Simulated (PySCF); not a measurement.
**C2H4 (ethylene): B2PLYP/def2-TZVP**

What is the vertical singlet–triplet gap of C2H4 (ethylene) at B2PLYP/def2-TZVP? The job is set up through a Python script.

The calculation is run with PySCF 2.14.0.

4 further runs of the same task are left out: 4 set aside as unsound or not needed.

## Step 1: The system as given

The species is C2H4 (6 atoms), meant as a singlet with charge 0. As SMILES, `C=C`. Geometry: relaxed at GFN2-xTB.

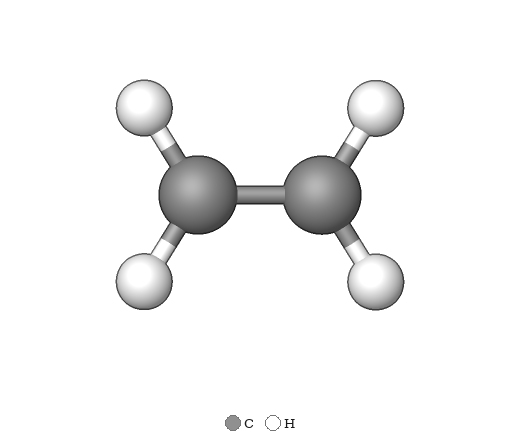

The structure, seen from a chosen angle (carbon grey, hydrogen white).

## Step 2: The energy at B2PLYP/def2-TZVP

Contents of job.py:

```python
# C=C
from pyscf import gto, dft, mp

mol = gto.M(
    atom=[
    ('C', (-0.086880, -0.636790, -0.142220)),
    ('C', (0.086650, 0.636720, 0.142160)),
    ('H', (0.031180, -1.409010, 0.600400)),
    ('H', (-0.356240, -0.969850, -1.131230)),
    ('H', (-0.029250, 1.409080, -0.600620)),
    ('H', (0.354540, 0.969850, 1.131520)),
],
    basis='def2-tzvp',
    max_memory=1860,
    verbose=3,
    spin=0,
)

myscf = dft.RKS(mol, xc='0.53*HF + 0.47*B88, 0.73*LYP')
myscf.conv_tol = 1e-10
myscf.grids.level = 5
myscf.kernel()
if not myscf.converged:
    myscf = myscf.newton().run(myscf.mo_coeff, myscf.mo_occ)

pt = mp.MP2(myscf, frozen=2).run()
e_tot = myscf.e_tot + 0.27 * pt.e_corr
print('PT2 part  %.8f' % (0.27 * pt.e_corr))
print('E(%s) = %.9f' % ('B2PLYP', e_tot))
```

Launch:

```sh
$ OMP_NUM_THREADS=1 python job.py
```

The program printed:

```text
converged SCF energy = -78.4297685574894
E(RMP2) = -78.8237109190158  E_corr = -0.393942361526388
E(SCS-RMP2) = -78.8279420974226  E_corr = -0.39817353993319
PT2 part  -0.10636444
E(B2PLYP) = -78.536132995
```

Wall time 7.5 s (1 thread of Arm Neoverse V2, shared host); peak memory 0.41 GiB.

## Step 3: The triplet, same level

Contents of run.py:

```python
from pyscf import gto, dft, mp

molecule = gto.M(
    atom=[
    ('C', (-0.086880, -0.636790, -0.142220)),
    ('C', (0.086650, 0.636720, 0.142160)),
    ('H', (0.031180, -1.409010, 0.600400)),
    ('H', (-0.356240, -0.969850, -1.131230)),
    ('H', (-0.029250, 1.409080, -0.600620)),
    ('H', (0.354540, 0.969850, 1.131520)),
],
    verbose=4,
    max_memory=1860,
    spin=2,
    charge=0,
    basis='def2-tzvp',
)

mf = dft.UKS(molecule)
mf.xc = '0.53*HF + 0.47*B88, 0.73*LYP'
mf.conv_tol = 1e-10
mf.grids.level = 5
mf.kernel()
if not mf.converged:
    mf = mf.newton().run(mf.mo_coeff, mf.mo_occ)

pt = mp.MP2(mf, frozen=2).run()
e_final = mf.e_tot + 0.27 * pt.e_corr
print('PT2 part  %.8f' % (0.27 * pt.e_corr))
print('Final energy', e_final)
```

Launch:

```sh
$ OMP_NUM_THREADS=1 python run.py
```

The program printed:

```text
PySCF version 2.14.0

[... 57 lines left out ...]
WARN: HOMO -0.0302438353163694 >= LUMO -0.315824095191736
[... 42 lines left out ...]
converged SCF energy = -78.275290307318  <S^2> = 2.0099356  2S+1 = 3.0066164
[... 1 line left out ...]
******** <class 'pyscf.mp.ump2.UMP2'> ********
nocc = (np.int64(7), np.int64(5)), nmo = (84, 84)
frozen orbitals 2
E(UMP2) = -78.6083164923526  E_corr = -0.333026185034554
E(SCS-UMP2) = -78.6107627300754  E_corr = -0.33547242275738
E_corr(same-spin) = -0.0740296145585596
E_corr(oppo-spin) = -0.258996570475995
PT2 part  -0.08991707
Final energy -78.36520737727736
```

Run time: 15 s. Hardware: 1 thread of Arm Neoverse V2, shared host; peak memory 0.42 GiB.

## Step 4: What came out

At B2PLYP/def2-TZVP, 2 core orbitals frozen:

```
                                                         quantity         value
                                            singlet: total energy  -78.53613 Eh
                                singlet: dipole moment (SCF part)        0.00 D
                       singlet: HOMO energy (SCF part's orbitals)      -8.81 eV
                       singlet: LUMO energy (SCF part's orbitals)       1.61 eV
                     singlet: HOMO–LUMO gap (SCF part's orbitals)      10.42 eV
                                            triplet: total energy  -78.36521 Eh
                                triplet: dipole moment (SCF part)        0.00 D
triplet: HOMO energy (SCF part's orbitals) (highest over α and β)      -4.51 eV
 triplet: LUMO energy (SCF part's orbitals) (lowest over α and β)      -2.40 eV
                                                    triplet: ⟨S²⟩         2.010
                 vertical energy of the triplet above the singlet      4.651 eV
```

In words: At this shape the triplet lies 4.65 eV (449 kJ/mol) above the singlet. Mulliken charges (triplet) run from -0.25 on C2 to +0.13 on H3.
